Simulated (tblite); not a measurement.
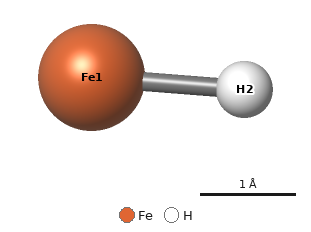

Starting structure of FeH (charge +1, multiplicity 5). A ball-and-stick model, seen at a tilt.

All numbers below come from tblite 0.8.0, GFN2-xTB geometry optimisation, gas phase.

```xyz
2

Fe    0.8139   -0.0031   -0.0026
H    -0.8111    0.0043   -0.0115
```

Where does the relaxation end?

Answer. The largest moves after the best rigid fit, 0.090 Å, are those of Fe1 and H2. Largest moves by element: Fe 0.090 Å, H 0.090 Å. Near-neighbour distances that change, for instance: Fe1–H2 1.625 → 1.804 Å. Over 3 geometry steps the energy falls by 3.43 kJ/mol. The run took 0.01 s on 1 thread of Arm Neoverse V2, on a shared host.

The structure at the end:

```xyz
2

Fe    0.9035   -0.0035   -0.0021
H    -0.9007    0.0047   -0.0120
```

The end point in the same view:

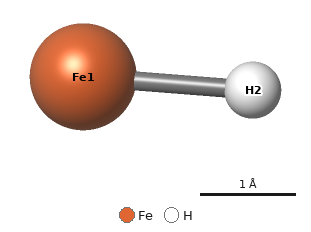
